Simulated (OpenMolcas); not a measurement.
S2F2: excited-state calculation (part 1 of 2)

System: S2F2 (Thio-thionyl fluoride), multiplicity 3.
Method: CASPT2/def2-TZVP (OpenMolcas 26.06).

The geometry is that of the parent species in another charge or spin state. The geometry comes from this level: PBE0-D4/def2-TZVP.

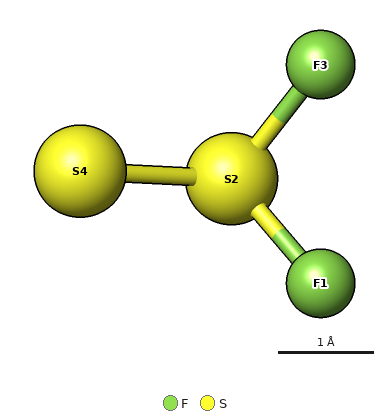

**Figure 1.** The structure as given in the input (ball-and-stick view, seen on its broad side; atoms are numbered from 1 in the order of the input).

### Input
```
* F2S2 CASPT2
>>> EXPORT MOLCAS_PRINT=2

&gateway
 coord
 4
 angstrom
 F        0.734930       0.336790       1.199050
 S       -0.480890      -0.090070       0.240730
 F        0.313460      -1.382440      -0.286190
 S       -0.567510       1.135710      -1.153590
 basis = def2-TZVP
 group = NoSym
 ricd

&seward

&rasscf
 fileorb = $CurrDir/step2.RasOrb
 spin = 3
 nactel = 8 0 0
 inactive = 21
 ras2 = 8
 orblisting = Nothing
 orbappear = Compact

&caspt2
 imaginary = 0.2

&rassi
 nrofjobiphs = 1 all
 iphnames
 JOBMIX
 ejob
```

Run on 1 thread of Arm Neoverse V2, 24 GiB of memory available, shared host.

Launch command:
```bash
export MOLCAS_MEM=1860
pymolcas step4.input > step4.log
```

### What the program printed
```
--- Start Module: gateway ---

                                              &GATEWAY

                       available to each process: 1.9 GB of memory, 1 thread

++    Symmetry information:
      ---------------------

                    Character Table for C1

                             E
                    a        1  x, y, xy, Rz, z, xz, Ry, yz, Rx, I
--

++    Basis set information:
      ----------------------

      Basis set label: F.DEF2-TZVP.........

      Electronic valence basis set:
      ------------------
      Associated Effective Charge   9.000000 au
      Associated Actual Charge      9.000000 au
      Nuclear Model: Point charge

      Shell  nPrim  nBasis  Cartesian Spherical Contaminant
         s      11       5        X
         p       6       3        X
         d       2       2                 X
         f       1       1                 X

      Basis set label: S.DEF2-TZVP.........

      Electronic valence basis set:
      ------------------
      Associated Effective Charge  16.000000 au
      Associated Actual Charge     16.000000 au
      Nuclear Model: Point charge

      Shell  nPrim  nBasis  Cartesian Spherical Contaminant
         s      14       5        X
         p       9       5        X
         d       3       2                 X
         f       1       1                 X

      Basis set label: F.DEF2-TZVP.........

      Electronic valence basis set:
      ------------------
      Associated Effective Charge   9.000000 au
      Associated Actual Charge      9.000000 au
      Nuclear Model: Point charge

      Shell  nPrim  nBasis  Cartesian Spherical Contaminant
         s      11       5        X
         p       6       3        X
         d       2       2                 X
         f       1       1                 X

      Basis set label: S.DEF2-TZVP.........

      Electronic valence basis set:
      ------------------
      Associated Effective Charge  16.000000 au
      Associated Actual Charge     16.000000 au
      Nuclear Model: Point charge

      Shell  nPrim  nBasis  Cartesian Spherical Contaminant
         s      14       5        X
         p       9       5        X
         d       3       2                 X
         f       1       1                 X
--

++    Molecular structure info:
      -------------------------

                    ************************************************
                    **** Cartesian Coordinates / bohr, angstrom ****
                    ************************************************

     Center  Label                x              y              z                     x              y              z
        1      F1               1.388816       0.636441       2.265876              0.734930       0.336790       1.199050
        2      S2              -0.908750      -0.170208       0.454914             -0.480890      -0.090070       0.240730
        3      F3               0.592354      -2.612433      -0.540821              0.313460      -1.382440      -0.286190
        4      S4              -1.072438       2.146181      -2.179969             -0.567510       1.135710      -1.153590

                    ***************************************
                    *    InterNuclear Distances / bohr    *
                    ***************************************

               1 F1            2 S2            3 F3            4 S4
    1 F1       0.000000
    2 S2       3.034647        0.000000
    3 F3       4.366587        3.034677        0.000000
    4 S4       5.301191        3.512130        5.301202        0.000000

                    *******************************************
                    *    InterNuclear Distances / angstrom    *
                    *******************************************

               1 F1            2 S2            3 F3            4 S4
    1 F1       0.000000
    2 S2       1.605866        0.000000
    3 F3       2.310698        1.605882        0.000000
    4 S4       2.805270        1.858539        2.805275        0.000000
--

            Nuclear Potential Energy            240.67104165 au

--- Stop Module: gateway /rc=_RC_ALL_IS_WELL_ ---

--- Start Module: seward ---

                                              &SEWARD

                       available to each process: 1.9 GB of memory, 1 thread

               SEWARD will generate:
                  Multipole Moment integrals up to order  2
                  Kinetic Energy integrals
                  Nuclear Attraction integrals (point charge)
                  One-Electron Hamiltonian integrals
                  Velocity integrals
                  Orbital angular momentum around ( -0.2521   0.2515  -0.2195 )
                  Velocity quadrupole around ( -0.2521   0.2515  -0.2195 )
                  RI decomposed two-electron repulsion integrals stored Cholesky style
                   - acCD auxiliary basis
                   - CD Threshold:   1.00E-04

                   Integrals are discarded if absolute value <: 1.00E-14
                   Integral cutoff threshold is set to       <: 1.00E-16

            Nuclear Potential Energy            240.67104165 au

      Basis set specifications :
      Symmetry species         a
      Basis functions          136

--- Stop Module: seward /rc=_RC_ALL_IS_WELL_ ---
--- Module seward spent 2 seconds ---

--- Start Module: rasscf ---

                                              &RASSCF

                       available to each process: 1.9 GB of memory, 1 thread

      Header of the ONEINT file:
      --------------------------

      OrdInt status: non-squared

      Cartesian coordinates in angstrom:
      -----------------------------------------------------
      No.  Label        X            Y            Z
      -----------------------------------------------------
       1   F1         0.73493000   0.33679000   1.19905000
       2   S2        -0.48089000  -0.09007000   0.24073000
       3   F3         0.31346000  -1.38244000  -0.28619000
       4   S4        -0.56751000   1.13571000  -1.15359000
      -----------------------------------------------------
      Nuclear repulsion energy =  240.67104165

++    Wave function specifications:
      -----------------------------

      Number of closed shell electrons          42
      Number of electrons in active shells       8
      Max number of holes in RAS1 space          0
      Max nr of electrons in RAS3 space          0
      Number of inactive orbitals               21
      Number of active orbitals                  8
      Number of secondary orbitals             107
      Spin quantum number                      1.0
      State symmetry                             1
--

++    Orbital specifications:
      -----------------------

      Symmetry species                           1
                                                 a
      Frozen orbitals                            0
      Inactive orbitals                         21
      Active orbitals                            8
      RAS1 orbitals                              0
      RAS2 orbitals                              8
      RAS3 orbitals                              0
      Secondary orbitals                       107
      Deleted orbitals                           0
      Number of basis functions                136
--

++    CI expansion specifications:
      ----------------------------

      Number of CSFs                          2352
      Number of determinants                  3136
      Number of root(s) required                 1
      Root chosen for geometry opt.              1
      CI root used                               1

      highest root included in the CI            1
      max. size of the explicit Hamiltonian    200
--

++    Optimization specifications:
      ----------------------------

      RASSCF algorithm: LK RI/DF
      Maximum number of macro iterations       200
      Maximum number of SX iterations          100
      Threshold for RASSCF energy            1.000E-08
      Threshold for max MO rotation          1.000E-01
      Threshold for max BLB element          1.000E-04
      Level shift parameter                  5.000E-01
      Make Quasi-Newton update
--

      The MO-coefficients are taken from the file:
      step2.RasOrb
      Title: RASSCF average (pseudo-natural) orbitals

      Total molecular charge    0.00

      ************************************************************************************************************************
      *                                            Wave function control section                                             *
      ************************************************************************************************************************

                                         RASSCF iterations: Energy and convergence statistics
                                         ----------------------------------------------------

          iter iter root      energy       change     param      element    value   shift minimum  type update hh:mm:ss
 Nr of preliminary CI iterations:   5
        1   1   15    1  -993.91989359    0.00E+00  -7.62E-02   24  69 1 -1.89E-02*  0.17   0.00    SX    NO    0:00:01
        2   3   11    1  -993.92509766   -5.20E-03*  3.67E-02   16  25 1  5.49E-03*  0.16   0.00    SX    NO    0:00:00
        3   3   11    1  -993.92599068   -8.93E-04*  2.19E-02   16  25 1  2.82E-03*  0.16   0.00    SX    NO    0:00:00
        4   4   11    1  -993.92629019   -3.00E-04*  1.46E-02   15  25 1  1.94E-03*  0.16   0.00    SX    NO    0:00:00
        5   4   10    1  -993.92643486   -1.45E-04*  1.98E-02   15  25 1  1.37E-03*  0.16   2.50    LS   YES    0:00:00
        6   4   10    1  -993.92655431   -1.19E-04*  2.42E-02   21  95 1  2.07E-03*  0.16   1.79    QN   YES    0:00:00
        7   5   10    1  -993.92664668   -9.24E-05* -1.22E-02   16  25 1 -8.21E-04*  0.16   1.19    QN   YES    0:00:00
        8   4   10    1  -993.92667455   -2.79E-05*  9.27E-03   15  25 1 -7.14E-04*  0.16   1.68    QN   YES    0:00:00
        9   5    9    1  -993.92668944   -1.49E-05*  3.02E-03   15  25 1 -4.97E-04*  0.16   1.32    QN   YES    0:00:00
       10   4    8    1  -993.92669304   -3.60E-06*  3.06E-03   15  25 1 -2.07E-04*  0.16   1.47    QN   YES    0:00:00
       11   4    8    1  -993.92669496   -1.91E-06* -2.14E-03   23  36 1 -8.38E-05   0.16   1.35    QN   YES    0:00:00
       12   4    7    1  -993.92669577   -8.08E-07* -1.34E-03   15  25 1  1.07E-04*  0.16   1.55    QN   YES    0:00:00
       13   4    7    1  -993.92669608   -3.09E-07* -3.89E-04   15  25 1  8.09E-05   0.16   1.34    QN   YES    0:00:00
       14   4    6    1  -993.92669616   -8.17E-08*  3.55E-04   15  25 1  3.67E-05   0.16   1.47    QN   YES    0:00:00
       15   3    6    1  -993.92669619   -3.54E-08*  2.67E-04   24  38 1  1.31E-05   0.16   1.35    QN   YES    0:00:00
       16   3    6    1  -993.92669621   -1.44E-08*  2.97E-04   24  38 1  1.34E-05   0.16   1.54    QN   YES    0:00:00
       17   3    6    1  -993.92669622   -9.22E-09  -1.94E-04   23  39 1 -8.81E-06   0.16   1.42    QN   YES    0:00:00
      Convergence after 17 iterations
       18   3    6    1  -993.92669622   -4.06E-09  -1.94E-04   25  36 1  7.12E-06   0.16   1.42    QN   YES    0:00:00

      ************************************************************************************************************************
                                                      Wave function printout:
                       occupation of active orbitals, and spin coupling of open shells (u,d: Spin up or down)
      ************************************************************************************************************************

      Note: transformation to natural orbitals
      has been made, which may change the order of the CSFs.

      printout of CI-coefficients larger than  0.05 for root  1
      energy=    -993.926696
      conf/sym  11111111     Coeff  Weight
             1  222uu000   0.97146 0.94373
            12  2u22000u  -0.05673 0.00322
            60  2022u0u0  -0.05369 0.00288
           324  202uu020  -0.05251 0.00276

      Natural orbitals and occupation numbers for root  1
      sym 1:   1.974541   1.955331   1.979072   1.006988   1.001582   0.024511   0.035710   0.022264
```

The OpenMolcas run behind this (4 atoms in its input) needed 24 s of wall time on one thread of Arm Neoverse V2. The machine was shared with other jobs, which can slow a run.
